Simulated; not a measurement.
# Al(110) / 2 × (2 Ir(110), 2 Al(110)) / Al(110): do interface resistances add?

Wanted: transmission through repeats of Al(110) / 2 × (2 Ir(110), 2 Al(110)) / Al(110).

Main program and level: unnamed code; plane-wave DFT, PBE, PAW files; ballistic transport by layer matching (Landauer), zero bias, in the first sound run; inputs show where later runs differ.

## (1) Starting point

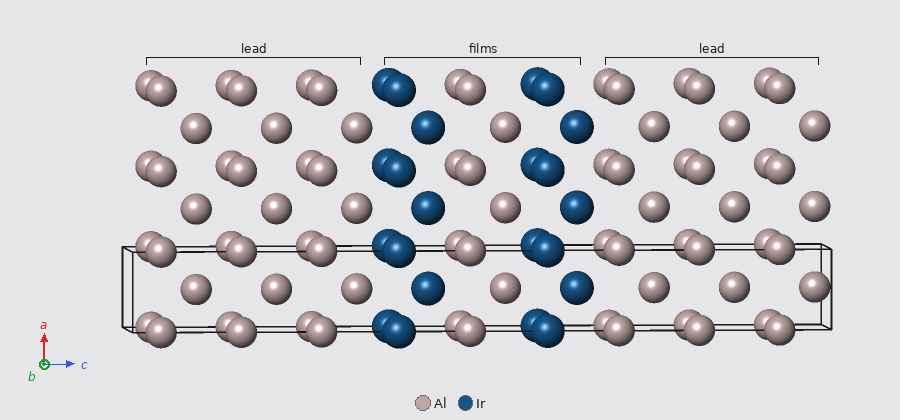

The cell as given, from the side, with the c axis across the page (aluminium light grey, iridium blue). 3×1×1 cells are drawn. Some periodic images of atoms are drawn too.

The cell holds 18 atoms: 14 Al and 4 Ir. Cell: a = 2.862 Å, b = 4.048 Å, c = 24.921 Å, α = 90.0°, β = 90.0°, γ = 90.0°. It derives from Al and Ir. Regions: lead, 12 atoms (12 Al); films, 6 atoms (4 Ir and 2 Al). The structure is stacked along c, and the current runs across the ab planes.

## (2) With 2 films

The film is laid into the lead at the lead's in-plane lattice, and the cell closes on the lead's own image. The mesh across the current, 26×18, is finer than the density's, because channels open and close sharply across the zone. Energies from -1 to 1 eV in steps of 0.036 eV cover the slope of the Fermi function at 300 K, so the program can form a conductance.

Input file input.yaml:

```yaml
crystal:
  lattice:
    - [2.862347037, 0.0, 0.0]
    - [0.0, 4.04797, 0.0]
    - [0.0, 0.0, 24.9210461739]
  atoms:
    - { symbol: Al, position: [0.0, 0.0, 0.0287141541] }
    - { symbol: Al, position: [0.5, 0.5, 0.0861424622] }
    - { symbol: Al, position: [0.0, 0.0, 0.1435707703] }
    - { symbol: Al, position: [0.5, 0.5, 0.2009990784] }
    - { symbol: Al, position: [0.0, 0.0, 0.2584273866] }
    - { symbol: Al, position: [0.5, 0.5, 0.3158556947] }
    - { symbol: Ir, position: [0.0, 0.0, 0.3690703095] }
    - { symbol: Ir, position: [0.5, 0.5, 0.4180712311] }
    - { symbol: Al, position: [0.0, 0.0, 0.4712858459] }
    - { symbol: Al, position: [0.5, 0.5, 0.5287141541] }
    - { symbol: Ir, position: [0.0, 0.0, 0.5819287689] }
    - { symbol: Ir, position: [0.5, 0.5, 0.6309296905] }
    - { symbol: Al, position: [0.0, 0.0, 0.6841443053] }
    - { symbol: Al, position: [0.5, 0.5, 0.7415726134] }
    - { symbol: Al, position: [0.0, 0.0, 0.7990009216] }
    - { symbol: Al, position: [0.5, 0.5, 0.8564292297] }
    - { symbol: Al, position: [0.0, 0.0, 0.9138575378] }
    - { symbol: Al, position: [0.5, 0.5, 0.9712858459] }
kpoints:
  mp_grid: { grid: [13, 9, 1] }
hamiltonian:
  xc: pbe
scf:
  occupations: { method: fermi_dirac, width: 0.1 }
output:
  transmission: { leads: [[0, 1]], kmesh: [26, 18], e_range: [-1.0, 1.0], de: 0.036 }
  write_potential: true
  write_density: true
  volumetric_format: npy
  elf: true
```

On the command line:

```
$ dft run input.yaml --threads 4 --pin off --max-ram 8192MiB --backend cpu --events-out ev --progress --plain --runs-dir out
```

Numbers of over 12 decimals in the logs are rounded to 6 here.

The log of the run:

```text
Engine: dft, aarch64-unknown-linux-gnu
Pseudopotentials: kind: paw
Pseudopotential: Al, paw, valence charge 3, recommended cutoff 420 eV (normal), Al.paw
Pseudopotential: Ir, paw, valence charge 17, recommended cutoff 420 eV (normal), Ir.paw
Functional definition: PBE
  parameter kappa = 0.804
  parameter beta = 0.066725
  exchange = pbe_x(kappa = kappa, mu = beta*pi^2/3)
  correlation = pbe_c(beta = beta)
Crystal: 18 atoms, lattice volume = 288.753 Å³
Basis set: ecut = 420 eV, 5671 PW (Γ)
Bands: 73, of which v1, the nominal top of the filled ones, is band 55 counted from 1 (54 counted from 0)
Symmetry: 8 space group operations
Space group: Pmmn (ITA 59), of the structure as read, at distance tolerance 6.6e-5 Å
k-points: 35 of 117
Non-local potential: Al, projectors of the file, l = 0: 2, l = 1: 2, l = 2: 1
Non-local potential: Ir, projectors of the file, l = 0: 3, l = 1: 2, l = 2: 2, l = 3: 1
PAW form: soft (Blöchl's): semilocal exchange-correlation on the pseudo side does not see the compensation charge
PAW one-centre angular grid: Al, 110 points (default); XC on 64 Gauss nodes
PAW one-centre angular grid: Ir, 590 points (default); XC on 64 Gauss nodes
Initial density: superposition of atomic densities (neutral atoms: chi_scale 0, normalization atom), corrected by the library's trained network
Initial wavefunctions: pseudopotential atomic-orbital guess
Functional: x = pbe(κ = 0.804, μ = 0.219515), c = pbe(β = 0.066725)
SCF iter   1: F=—  HF=-55269.596580 eV  |F-HF|=—  |Δ(HF+E_count)|=         —  Δρ=5.14e-3  dr2=1.68e-1  ethr=1.77e-3  ⟨swp⟩=7.3  Hψ=10764  notcnv=0  defer=20
preconditioner: auto → Kerker (q_TF=auto, 2.323 Å⁻¹)  [metal: Δε(μ)=0.018 eV  Ē_g=6.330 eV  σ=0.100 eV  W_gap=0.05  n_scr=58 (ndim 8)  ℏωp=19.3 eV  f_vac=0.000  D(μ)=8.73/eV (n_scr^D=58)]
SCF iter   2: F=—  HF=-55269.589622 eV  |F-HF|=—  |Δ(HF+E_count)|=   6.96e-3  Δρ=2.73e-3  dr2=4.74e-2  ethr=1.53e-4  ⟨swp⟩=1.0  Hψ=2940  notcnv=0  defer=30
SCF iter   3: F=—  HF=-55269.586392 eV  |F-HF|=—  |Δ(HF+E_count)|=   3.23e-3  Δρ=4.65e-4  dr2=2.72e-3  ethr=4.31e-5  ⟨swp⟩=1.9  Hψ=2919  notcnv=0  defer=30
SCF iter   4: F=—  HF=-55269.586318 eV  |F-HF|=—  |Δ(HF+E_count)|=   7.41e-5  Δρ=2.06e-4  dr2=3.73e-4  ethr=2.48e-6  ⟨swp⟩=1.7  Hψ=3129  notcnv=0  defer=30
SCF iter   5: F=—  HF=-55269.586279 eV  |F-HF|=—  |Δ(HF+E_count)|=   3.85e-5  Δρ=5.13e-5  dr2=2.25e-5  ethr=3.39e-7  ⟨swp⟩=1.2  Hψ=2489  notcnv=0  defer=30
SCF iter   6: F=—  HF=-55269.586297 eV  |F-HF|=—  |Δ(HF+E_count)|=   1.82e-5  Δρ=9.01e-6  dr2=5.96e-7  ethr=2.05e-8  ⟨swp⟩=2.0  Hψ=3105  notcnv=0  defer=30
SCF iter   7: F=-55269.586297 eV  HF=-55269.586297 eV  |F-HF|=4.64e-8  |Δ(HF+E_count)|=   2.82e-8  Δρ=1.27e-6  dr2=4.84e-8  ethr=9.09e-11  ⟨swp⟩=8.4  Hψ=7277  notcnv=0
SCF 1 converged in 7 iterations: F = -55269.586297 eV  dr2 = 4.84e-8
  greatest PAW one-centre occupation: 1.000 electrons in one spin orbital (limit 2), on the Ir atom at site 10 (counted from 0), in its partial waves of l = 0
transmission: 518 of 5180 steps passed
transmission: 1036 of 5180 steps passed
[...]
transmission: 5180 of 5180 steps passed
SCF converged after 7 iterations
Free energy (F): -55269.586297 eV
Harris-Foulkes:  -55269.586297 eV  (|F-HF|=4.64e-8)
Internal energy: -55269.294163 eV  (E = F + TS)
E sigma→0 (E₀):  -55269.440230 eV
Entropy (-TS):   -0.292135 eV (-16.230 meV/atom)
Fermi energy:    11.165993 eV
--- Per-component energies (eV) ---
  E_band       = -987.299479
  E_kinetic    = 2809.386229
  E_local      = -49459.020078  (includes V_loc(G=0)·N_el)
  E_nonlocal   = 432.372879
  E_hartree    = 23906.563202
  E_xc         = -1627.085878
  E_vxc        = -1604.372063  (∫ρ·V_xc dr)
  E_paw        = -43436.016512  (= ΣΔE_a)
  E_vpaw       = -978.730780  (= ΣTr[D̂ρ^β])
  E_aug_tail   = 0.000226  (compensation charges beyond the density's cutoff)
  E_ewald      = 12104.505769
  E_smearing   = -0.292135  (= −TS)
  E_closure    = 0.000000  (closes the sum)
  Σ components = -55269.586297   (vs F -55269.586297, Δ=0.00e0)
--- Band table (eV; the first three rows and the last of 35) ---
  k-point 0: bands = [... 51 lower, 10.2595, 10.3949, 10.9893, 11.1008, 11.6340, 11.6464, 11.6728, 11.7118, ... 14 higher]
  k-point 1: bands = [... 51 lower, 10.7971, 10.9299, 11.0681, 11.1923, 11.6266, 11.6289, 11.6294, 12.1863, ... 14 higher]
  k-point 2: bands = [... 51 lower, 10.5905, 10.7337, 10.9582, 11.1933, 11.5730, 11.6021, 11.9603, 13.0473, ... 14 higher]
  k-point 34: bands = [... 51 lower, 9.4917, 9.6542, 9.7070, 10.0574, 10.1278, 10.3780, 10.3985, 10.5988, ... 14 higher]
--- Transmission ---
  basis      : 101 plane waves across, 37 finite elements along
  points     : 140, standing for a mesh of 26 x 18
  filling    : by the input's occupations and mesh, since the crystals that have channels conduct as metals do. If one of these is a semiconductor, that mesh has misplaced its level
  energies   : 56 from -1.000000 to 0.980000 eV about the Fermi level, 0.036000 eV apart; the leads are filled to 0.000000 eV, and channels, transmission and decay are at 0.008000 eV
  crystal 0  : Al2, at the sites [0, 1], period 2.8623 Å, over 17.17 Å; its Hamiltonian steps by up to 10.8 meV
    offset         : up to 0.0000 Å between an atom of the period and one for which it stands
    filled         : 54.4 meV under the level at which it is neutral
    channels       : 2.185897e0 a spin
    conductance    : 1.4386e15 S/m² at 300 K; may be off by some 0.0 % by where its bands' edges are placed, 7.1 % from the k-mesh, 1.2 % from the distance to neutral
    slowest decay  : 0.0190 /Å at (0.5000, 0.4444)
  junction   : crystal 0 to crystal 0, -0.00 to 22.06 Å
    transmission   : 4.268962e-1 a spin
    conductance    : 2.8616e14 S/m² at 300 K (2.9747e14 on every other point, 2.8479e14 on every other energy)
    error estimate : 0.5 % from the energy spacing and 0.0 % from band edges of the leads and from resonances (wavevectors taken as independent; lower de), 10.4 % from the k-mesh, 7.7 % from the steps of its leads' Hamiltonians or their offsets (lay more layers), 1.0 % from the distance to neutral
    resistance     : 2.7995e-3 Ω µm² beyond half of each lead's own
```

It took 8.6 min on 4 threads of Arm Neoverse V1, shared host; peak memory 1.1 GiB.

Reading the cycles: dr2 is the Hartree energy of the density residual (eV), the measure of convergence; HF is the Harris–Foulkes estimate of the energy, which meets the free energy F at convergence.

Numbers from this step:

| Property | Result |
| --- | --- |
| free energy | -55269.5863 eV |
| energy at zero smearing | -55269.4402 eV |
| Fermi energy | 11.17 eV |
| cell area | 11.59 Å² |
| step of the lead's potential | 10.8 meV |
| ballistic conductance of the lead | 1.44e15 S/m² |
| estimated errors of the lead's conductance | 0, 7.1, 1.2 % (band edges, k-mesh, distance from neutral) |
| lead conductance per cell | 2.151 G₀ |
| conductance of the junction | 2.86e14 S/m² |
| junction conductance per cell | 0.4279 G₀ |
| estimated errors of the junction's conductance | 0.5, 0, 10.4, 7.7, 1 % (energy step, band edges, k-mesh, leads' steps, distance from neutral) |
| area resistance that the stack adds (contact term taken off, spin by spin) | 2.800 fΩ m² |

Per spin. The transmission, zone mean by energy, zero at the Fermi level:

| energy (eV) | transmission, zone mean |
| --- | --- |
| -1.000 | 0.836 |
| -0.964 | 0.852 |
| -0.784 | 0.789 |
| -0.604 | 0.683 |
| -0.388 | 0.585 |
| -0.208 | 0.501 |
| 0.008 | 0.427 |
| 0.188 | 0.474 |
| 0.404 | 0.543 |
| 0.584 | 0.582 |
| 0.800 | 0.623 |

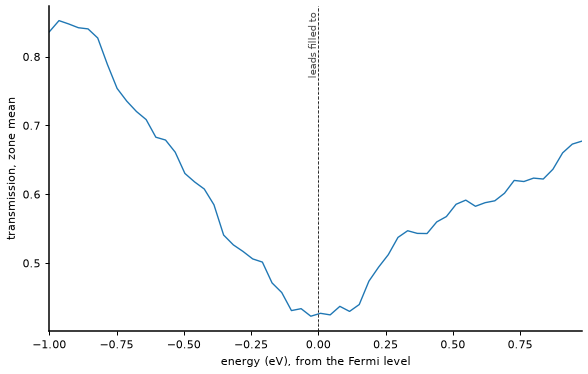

Transmission, zone mean, plotted against energy.

Per spin. Open channels, zone mean, lead against energy, zero at the Fermi level:

| energy (eV) | open channels, zone mean, lead |
| --- | --- |
| -1.000 | 2.04 |
| -0.892 | 2.09 |
| -0.784 | 2.09 |
| -0.712 | 2.10 |
| -0.604 | 2.10 |
| -0.496 | 2.07 |
| -0.388 | 2.07 |
| -0.316 | 2.06 |
| -0.208 | 2.06 |
| -0.100 | 2.04 |
| 0.008 | 2.19 |
| 0.116 | 2.18 |
| 0.188 | 2.25 |
| 0.296 | 2.38 |
| 0.404 | 2.38 |
| 0.512 | 2.35 |
| 0.584 | 2.31 |
| 0.692 | 2.33 |
| 0.800 | 2.40 |
| 0.908 | 2.49 |

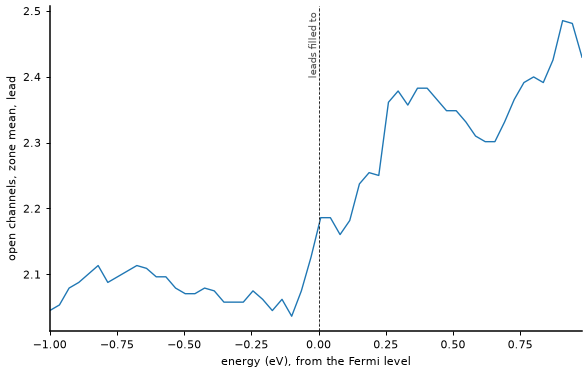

Open channels, zone mean, lead against energy.

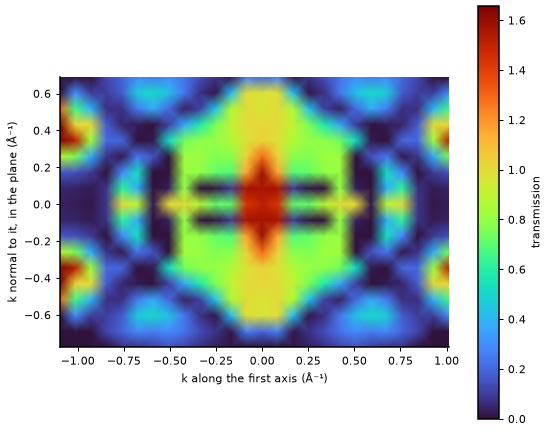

Transmission over k1 and k2. At 0.0080 eV from the Fermi level.

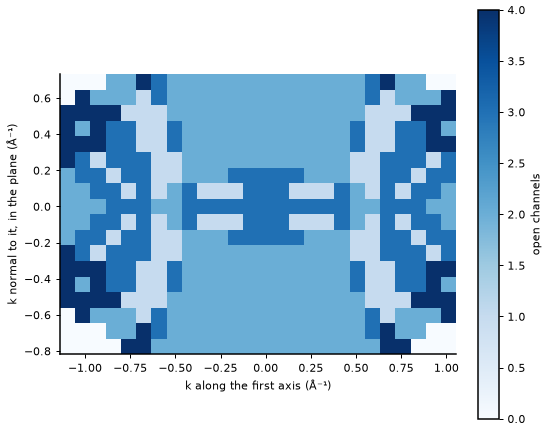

Open channels over k1 and k2. At 0.0080 eV from the Fermi level.

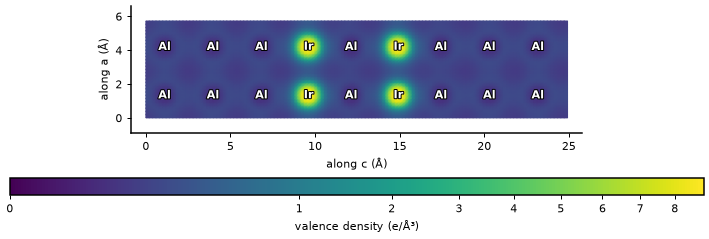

Valence density in the ca plane at fractional y = 0.000, with atoms of Al and Ir within 0.2 Å of it. It is the smooth field of the valence electrons, not physical close to the nuclei. The map starts off the cell's origin, so that atoms lie inside it. The colour scale is stretched toward low values.

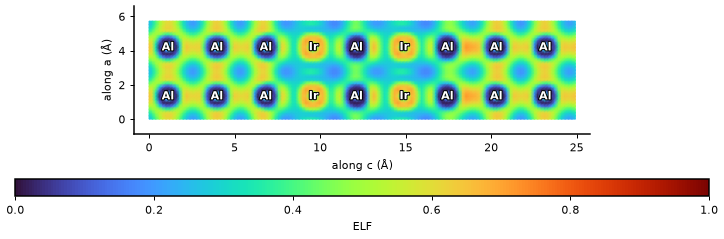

ELF in the ca plane at fractional y = 0.000, with atoms of Al and Ir within 0.2 Å of it. It is the smooth field of the valence electrons, not physical close to the nuclei. The map starts off the cell's origin, so that atoms lie inside it.

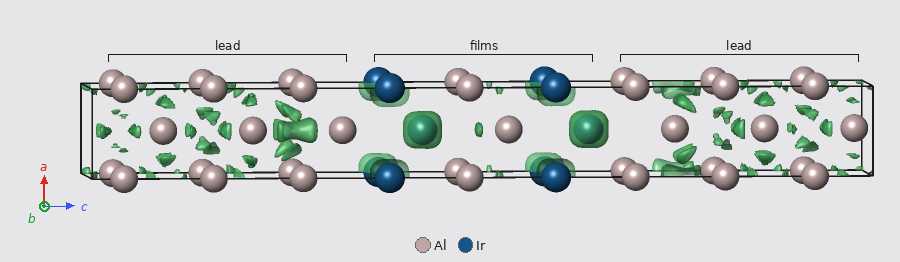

Surface of ELF = 0.64.

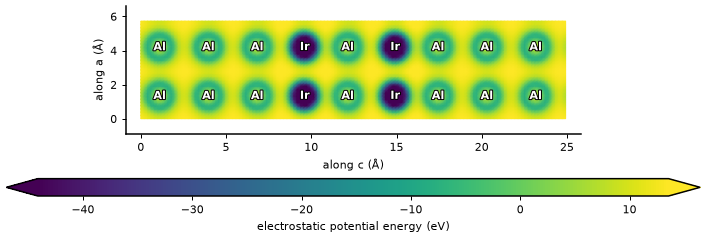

Electrostatic potential energy in the ca plane at fractional y = 0.000, with atoms of Al and Ir within 0.2 Å of it. With pseudopotentials it is smooth inside the atoms' cores, unlike the true potential. The map starts off the cell's origin, so that atoms lie inside it.

The lead's potential steps by 11 meV from period to period, small in itself. The program estimates the junction's conductance to 10 % from the k-mesh, 1 % from the leads' distance from neutral and 7.7 % from their steps.

By hand: 1/G − 1/G_lead = 1/0.2862 − 1/1.439 = 2.80 fΩ m² with G in 10¹⁵ S/m².

## (3) With 3 films, bilayers 3

The stack now holds 3 films; the k-mesh follows the cell, and the energies span -0.27 to 0.27 eV.

System of this step: Al(110) / 3 × (2 Ir(110), 2 Al(110)) / Al(110). The cell holds 22 atoms: 16 Al and 6 Ir. Its edges and angles: a = 2.862 Å, b = 4.048 Å, c = 30.226 Å, α = 90.0°, β = 90.0°, γ = 90.0°. It derives from Al and Ir. Regions: lead, 12 atoms (12 Al); films, 10 atoms (6 Ir and 4 Al). The structure is stacked along c, and the current runs across the ab planes.

Input file input.yaml:

```yaml
crystal:
  lattice:
    - [2.862347037, 0.0, 0.0]
    - [0.0, 4.04797, 0.0]
    - [0.0, 0.0, 30.2257016683]
  atoms:
    - { symbol: Al, position: [0.0, 0.0, 0.0236747774] }
    - { symbol: Al, position: [0.5, 0.5, 0.0710243323] }
    - { symbol: Al, position: [0.0, 0.0, 0.1183738871] }
    - { symbol: Al, position: [0.5, 0.5, 0.1657234419] }
    - { symbol: Al, position: [0.0, 0.0, 0.2130729968] }
    - { symbol: Al, position: [0.5, 0.5, 0.2604225516] }
    - { symbol: Ir, position: [0.0, 0.0, 0.3042979226] }
    - { symbol: Ir, position: [0.5, 0.5, 0.3446991097] }
    - { symbol: Al, position: [0.0, 0.0, 0.3885744806] }
    - { symbol: Al, position: [0.5, 0.5, 0.4359240355] }
    - { symbol: Ir, position: [0.0, 0.0, 0.4797994064] }
    - { symbol: Ir, position: [0.5, 0.5, 0.5202005936] }
    - { symbol: Al, position: [0.0, 0.0, 0.5640759645] }
    - { symbol: Al, position: [0.5, 0.5, 0.6114255194] }
    - { symbol: Ir, position: [0.0, 0.0, 0.6553008903] }
    - { symbol: Ir, position: [0.5, 0.5, 0.6957020774] }
    - { symbol: Al, position: [0.0, 0.0, 0.7395774484] }
    - { symbol: Al, position: [0.5, 0.5, 0.7869270032] }
    - { symbol: Al, position: [0.0, 0.0, 0.8342765581] }
    - { symbol: Al, position: [0.5, 0.5, 0.8816261129] }
    - { symbol: Al, position: [0.0, 0.0, 0.9289756677] }
    - { symbol: Al, position: [0.5, 0.5, 0.9763252226] }
kpoints:
  mp_grid: { grid: [13, 9, 1] }
hamiltonian:
  xc: pbe
scf:
  occupations: { method: fermi_dirac, width: 0.1 }
output:
  transmission:
    leads: [[0, 1]]
    kmesh: [26, 18]
    e_range: [-0.27, 0.27]
    de: 0.036
  write_potential: true
  write_density: true
  volumetric_format: npy
```

The log of the run:

```text
[...]
Crystal: 22 atoms, lattice volume = 350.216 Å³
Basis set: ecut = 420 eV, 6877 PW (Γ)
Bands: 97, of which v1, the nominal top of the filled ones, is band 75 counted from 1 (74 counted from 0)
Symmetry: 8 space group operations
[...]
k-points: 35 of 117
[...]
--- Transmission ---
  basis      : 101 plane waves across, 46 finite elements along
  points     : 140, standing for a mesh of 26 x 18
[...]
filled         : 46.4 meV under the level at which it is neutral
    channels       : 2.211538e0 a spin
[...]
slowest decay  : 0.0106 /Å at (0.5000, 0.4444)
  junction   : crystal 0 to crystal 0, -0.00 to 27.36 Å
    transmission   : 3.890715e-1 a spin
[...]
resistance     : 3.2708e-3 Ω µm² beyond half of each lead's own
[key lines of the parts left out:]
SCF converged after 8 iterations
Free energy (F): -80216.980807 eV
Fermi energy:    11.953098 eV
```

Wall time 5.3 min (4 threads); peak memory 1.5 GiB.

This step gave:

- free energy: -80216.9808 eV
- energy at zero smearing: -80216.8052 eV
- Fermi energy: 11.95 eV
- step of the lead's potential: 11.4 meV
- estimated errors of the lead's conductance: 0, 7, 0.8 % (band edges, k-mesh, distance from neutral)
- lead conductance per cell: 2.158 G₀
- conductance of the junction: 2.52e14 S/m²
- junction conductance per cell: 0.3773 G₀
- estimated errors of the junction's conductance: 0.3, 0, 13.8, 10.4, 2.6 % (energy step, band edges, k-mesh, leads' steps, distance from neutral)
- area resistance that the stack adds (contact term taken off, spin by spin): 3.271 fΩ m²

Per spin. Transmission, zone mean against energy, zero at the Fermi level:

| energy (eV) | transmission, zone mean |
| --- | --- |
| -0.270 | 0.383 |
| -0.234 | 0.379 |
| -0.198 | 0.372 |
| -0.162 | 0.336 |
| -0.126 | 0.327 |
| -0.090 | 0.326 |
| -0.054 | 0.347 |
| -0.018 | 0.384 |
| 0.018 | 0.389 |
| 0.054 | 0.391 |
| 0.090 | 0.386 |
| 0.126 | 0.379 |
| 0.162 | 0.399 |
| 0.198 | 0.417 |
| 0.234 | 0.432 |
| 0.270 | 0.471 |

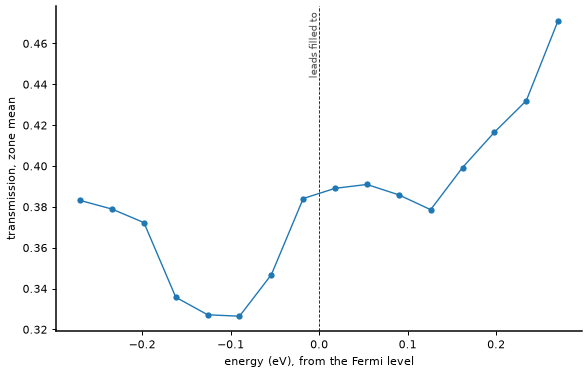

Transmission, zone mean against energy.

The conductance of the junction is 2.5e14 S/m², 12 % under the 2.9e14 S/m² of the last finished run, within the error estimates, leads' steps apart, of 10 and 14 %.

(Part 1 of 2 ends here.)

[Logs are printed without paths, hosts, clocks, repeated set-up lines and the standing remarks that a program may print on its own settings, such as how far it seeks lower states.]

[Hosts, paths, dates, database ids (printed as entryN), source tags and the programs' standing remarks are cut or masked in the printed files.]
